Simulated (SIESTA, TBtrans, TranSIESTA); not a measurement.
# Transport through 3 Mo atoms in a Cu chain (relaxed at zero bias, lead layers held), part 5 of 5

Wanted: T(E) and the current-voltage curve of 3 Mo atoms in a Cu chain (relaxed at zero bias, lead layers held). The current runs along the third cell vector; the first and last atoms are layers of the leads.

SIESTA 5.4.2, TranSIESTA 5.4.2 and TBtrans 5.4.2; PBEsol, numerical atomic orbitals (DZP), PseudoDojo norm-conserving files converted to PSML; Green functions with half-infinite leads (the session's first sound run).

So far, transmission at the Fermi level: step 5 (T(E) at 0 V, case first run) 0.998; step 7 (bias -0.3 V) 1.00; step 9 (bias -0.6 V) 1.000; step 12 (bias -0.9 V) 0.999.

In doubt: a PseudoDojo file used here is known to give poor structures and forces, which bears on pressures, cells, forces and phonons.

### Step 15. Self-consistent junction, 0 V: xc = "BLYP" and pseudo = "spms-pbe-1.0"

This step: BLYP, numerical atomic orbitals (DZP), SPMS norm-conserving files converted to PSML; open system by non-equilibrium Green functions (TranSIESTA 5.4.2).

Changed here: functional BLYP, files spms-pbe-1.0. The functional moves the levels of the channel against the Fermi level. The electrode was run again at this level first.

DEV.fdf

```
SystemLabel DEV
NumberOfAtoms 15
NumberOfSpecies 2
%block ChemicalSpeciesLabel
  1 29 Cu
  2 42 Mo
%endblock ChemicalSpeciesLabel
LatticeConstant 1.0 Ang
%block LatticeVectors
  9.000000 0.000000 0.000000
  0.000000 9.000000 0.000000
  0.000000 0.000000 34.303200
%endblock LatticeVectors
AtomicCoordinatesFormat Ang
%block AtomicCoordinatesAndAtomicSpecies
  4.500000 4.500000 1.150000 1
  4.500000 4.500000 3.450000 1
  4.500000 4.500000 5.750000 1
  4.500000 4.500000 8.050000 1
  4.500000 4.500000 10.290889 1
  4.500000 4.500000 12.561663 1
  4.500000 4.500000 14.984759 2
  4.500000 4.500000 17.151583 2
  4.500000 4.500000 19.318438 2
  4.500000 4.500000 21.741543 1
  4.500000 4.500000 24.012311 1
  4.500000 4.500000 26.253200 1
  4.500000 4.500000 28.553200 1
  4.500000 4.500000 30.853200 1
  4.500000 4.500000 33.153200 1
%endblock AtomicCoordinatesAndAtomicSpecies
XC.Functional GGA
XC.Authors BLYP
PAO.BasisSize DZP
PAO.EnergyShift 0.01 Ry
PAO.SplitNorm 0.15
Mesh.Cutoff 300 Ry
ElectronicTemperature 300 K
Spin non-polarized
MaxSCFIterations 200
SCF.MustConverge true
SCF.DM.Tolerance 0.002
SCF.H.Tolerance 0.03 eV
TS.SCF.DM.Tolerance 0.0001
TS.SCF.H.Tolerance 2.205e-04 Ry
SCF.Mixer.Method Pulay
SCF.Mixer.Weight 0.1
SCF.Mixer.History 10
WriteMullikenPop 1
%block kgrid.MonkhorstPack
  1 0 0 0.0
  0 1 0 0.0
  0 0 5 0.0
%endblock kgrid.MonkhorstPack
%block TS.Elecs
  Left
  Right
%endblock TS.Elecs
%block TS.Elec.Left
  HS ELEC.TSHS
  DM-init bulk
  chemical-potential Left
  semi-inf-direction -A3
  electrode-position 1
  bulk true
  Eta 0.0001 eV
  Out-of-core true
  tbt.Out-of-core false
%endblock TS.Elec.Left
%block TS.Elec.Right
  HS ELEC.TSHS
  DM-init bulk
  chemical-potential Right
  semi-inf-direction +A3
  electrode-position end -1
  bulk true
  Eta 0.0001 eV
  Out-of-core true
  tbt.Out-of-core false
%endblock TS.Elec.Right
%block TS.ChemPots
  Left
  Right
%endblock TS.ChemPots
%block TS.ChemPot.Left
  mu V/2
  contour.eq
    begin
      C-Left
      T-Left
    end
%endblock TS.ChemPot.Left
%block TS.Contour.C-Left
  part circle
  from -130.0 eV + V/2 to -10 kT + V/2
  points 40
  method g-legendre
%endblock TS.Contour.C-Left
%block TS.Contour.T-Left
  part tail
  from prev to inf
  points 10
  method g-fermi
%endblock TS.Contour.T-Left
%block TS.ChemPot.Right
  mu -V/2
  contour.eq
    begin
      C-Right
      T-Right
    end
%endblock TS.ChemPot.Right
%block TS.Contour.C-Right
  part circle
  from -130.0 eV - V/2 to -10 kT - V/2
  points 40
  method g-legendre
%endblock TS.Contour.C-Right
%block TS.Contour.T-Right
  part tail
  from prev to inf
  points 10
  method g-fermi
%endblock TS.Contour.T-Right
TS.Elecs.Neglect.Principal true
TS.Contours.Eq.Pole 2.5 eV
%block TS.Contours.nEq
  neq
%endblock TS.Contours.nEq
%block TS.Contour.nEq.neq
  part line
  from -|V|/2 - 5 kT to |V|/2 + 5 kT
  delta 0.02 eV
  method mid-rule
%endblock TS.Contour.nEq.neq
SaveElectrostaticPotential true
DM.UseSaveDM true
SolutionMethod transiesta
TS.Voltage 0 eV
TS.SCF.dQ.Converge false
TS.Contours.nEq.Eta 0.005 eV
```

Started as:

```console
$ OMP_NUM_THREADS=1 mpirun -n 4 siesta DEV.fdf > main.v0.scf0.out
```

The program printed:

```text
[...]
initatomlists: Number of atoms, orbitals, and projectors:     15   285   270
siesta: k-grid: Number of k-points = 3
ts: Voltage                                         =    0.0000 Volts
Attempting to read DM, EDM from TSDE file... Failed...
Attempting to read DM from file... Failed...
InitMesh: MESH = 96 x 96 x 360 = 3317760
[...]
iscf     Eharris(eV)        E_KS(eV)     FreeEng(eV)     dDmax    Ef(eV) dHmax(eV)
[...]
ts-scf:   17   -70383.999338   -70384.010606   -70384.010606  0.000691 -3.677338  0.014749
[...]
ts-q:   117.580    75.510     0.465    75.510     0.465  0.196E-01
ts-scf:   20   -70384.005557   -70384.005780   -70384.005780  0.000029 -3.677338  0.000420
[...]
SCF Convergence by DM+H criterion
max |DM_out - DM_in|         :     0.0000289416
max |H_out - H_in|      (eV) :     0.0004197477
     Q(TS) - Q(dev)          :     0.0195952901
SCF cycle converged after 20 iterations
Total charge                  [Q]  :    270.01960
Excess charge                [dQ]  :  1.95953E-02
siesta:         Total =  -65217.432829
siesta:         Fermi =      -3.677338
dhscf: Vacuum level (max, mean) =    0.201423    0.004493 eV
Job completed
```

It took 56 s on 4 MPI ranks of Arm Neoverse V1, shared host; peak memory 1.1 GiB.

This step gave:

```yaml
excess_charge_of_the_open_region: 0.0196 e
```

The open region is not held to a fixed charge; it ends 0.020 electron over neutrality, which is small. The pseudopotentials were made with another functional than this run's, and the program warns of it.

### Step 16. Transmission at zero bias: xc = "BLYP" and pseudo = "spms-pbe-1.0"

This step: BLYP, numerical atomic orbitals (DZP), SPMS norm-conserving files converted to PSML; open system by non-equilibrium Green functions (TBtrans 5.4.2).

TBT.fdf

```
TS.Voltage 0 eV
%block TBT.k
  1 0 0 0.0
  0 1 0 0.0
  0 0 1 0.0
%endblock TBT.k
%block TBT.Contour.line
  from -2.0125 eV to 2.0125 eV
  delta 0.025 eV
  method mid-rule
%endblock TBT.Contour.line
TBT.T.Bulk true
TBT.DOS.Gf true
TBT.T.Eig 3
TBT.Elecs.Eta 0.0001 eV
TBT.DOS.A true
TBT.Current.Orb true
%include DEV.fdf
```

Started as:

```console
$ OMP_NUM_THREADS=1 mpirun -n 4 tbtrans TBT.fdf > main.v0.tbt0.out
```

The program printed:

```text
[set-up: chosen lines alone; mixer, timer, moment and ruler lines and repeats of a warning are left out throughout]
                           *  WELCOME TO TBtrans  *
reinit: Reading from file TBT.fdf
reinit: System Label: DEV
tbt: Number of transport k-points = 1
tbt: Electronic temperature (reference)             =  300.0000 K
tbt: No applied bias
tbt:           >> Electrodes <<
tbt: >> Left
tbt:   Chemical shift                               =    0.000000 eV
tbt:   Electronic temperature                       =  300.000000 K
[...]
tbt:   Chemical shift                               =    0.000000 eV
tbt:   Electronic temperature                       =  300.000000 K
tbt:   Electrode self-energy imaginary Eta          =  0.1000E-03 eV
ts:              >> TBtrans contour <<
 Left principal cell is perfect!
 Right principal cell is perfect!
Region (7): [A]-device
  [ 5 -- 11 ]
  [ 1 -- 4 ]
  [ 5 -- 7 ]
  [ 12 -- 15 ]
  [ 9 -- 11 ]
Region (3): [TRI] device region
tbt: [memory] sum of electrode and sparse: 1.272 MB
tbt: Estimated file size of DEV.TBT.nc: 7.299 MB
[...]
Currents (ensure entire Fermi function window):
Left -> Right, V [V] / I [A]:  0.00000     V /  0.00000     A
Left -> Right, V [V] / P [W]:  0.00000     V /  0.00000     W
```

The job ended after 2.8 s (4 MPI ranks; peak memory 0.2 GiB).

This step gave:

```
transmission at the Fermi level : 0.9998
conductance                     : 1.471 G₀
thermopower                     : 60.43 μV/K
```

One spin. The transmission by energy, zero at the Fermi level:

```
energy (eV)  transmission
     -2.000         0.790
     -1.800         0.634
     -1.600         0.446
     -1.450          1.10
     -1.400         0.224
     -1.200         0.135
     -1.000         0.753
     -0.800          1.16
     -0.600          1.34
     -0.400          1.87
     -0.200          2.96
     -0.150          3.01
      0.000         1.000
      0.200         0.995
      0.375         0.997
      0.400         0.997
      0.600         0.996
      0.800         0.991
      1.000         0.980
      1.200         0.963
      1.400         0.936
      1.600         0.899
      1.800         0.845
      2.000         0.752
```

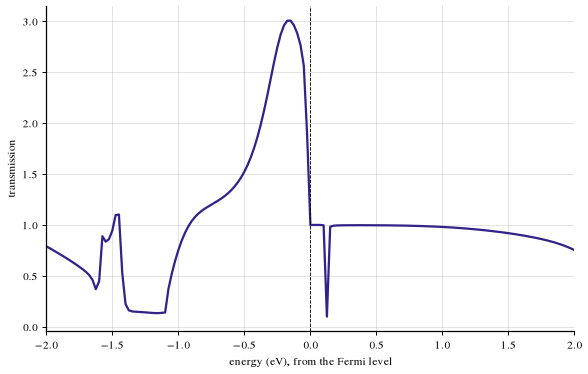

Transmission against energy.

The conductance is 1.47 G0, 3.0 % over that of the case first run. That is a thermal mean; T at the Fermi level itself gives 1.000 G0.

### Step 17. The I-V curve, case functional BLYP, files spms-pbe-1.0

This step: BLYP, numerical atomic orbitals (DZP), SPMS norm-conserving files converted to PSML; open system by non-equilibrium Green functions (SIESTA post-processed).

The current through one cell, both spins by bias:

```
bias (V)  self-consistent (μA)  from the zero-bias transmission (μA)
   0.000                     0                                     0
  -0.300                 -23.9                                 -39.6
  -0.600                 -46.6                                 -82.8
```

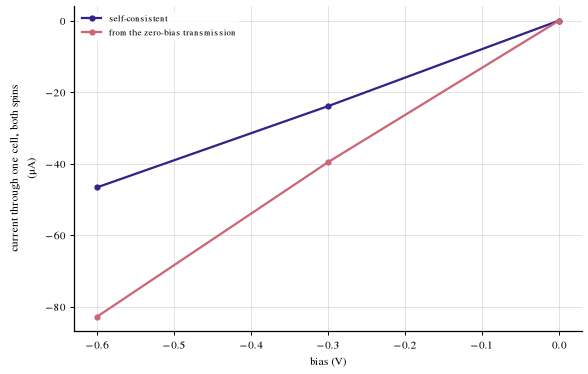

Current through one cell, both spins against bias.

### Step 18. What came out

* conductance, first run: 1.43 G₀
* conductance, functional BLYP, files spms-pbe-1.0: 1.47 G₀
* largest force component left on a free atom in the relaxation shown, at its settings: 0.0259 eV/Å
* current at -0.9 V, first run: -69.6 μA
* current at -0.6 V, functional BLYP, files spms-pbe-1.0: -46.6 μA

The junction conducts 1.43 G0 at zero bias and carries -69.6 μA at -0.9 V. In the case first run the junction passes 79 % of what the lead's channels allow (their thermal mean is 1.80). A band edge or a sharp feature lies within a few thermal energies of the Fermi level, so the conductance differs from T(E_F), and it and the thermopower move with small shifts of the levels. At -0.9 V the self-consistent current is 0.57 times what the zero-bias transmission gives. No spin polarisation was allowed, although thin structures of Mo can carry moments. A band edge of the lead lies within 0.04 eV of the Fermi level in the cases first run and functional BLYP, files spms-pbe-1.0, so small shifts move those values. The leads are evenly spaced chains of single atoms, an idealisation: real ones can dimerise or buckle, and some carry moments. Of the session's 19 records, 5 are not shown: repeated electrode runs and relaxations, cycles of the same form as earlier ones, some side tests of settings, or summaries that rest on unsound runs.

[Logs are printed without paths, hosts, clocks, repeated set-up lines and the standing remarks that a program may print on its own settings, such as how far it seeks lower states.]

[Hosts, paths, dates, database ids (printed as entryN), source tags and the programs' standing remarks are cut or masked in the printed files.]

[The hand estimate by Mott's formula is printed only where it lies within 25 % of the full integral.]
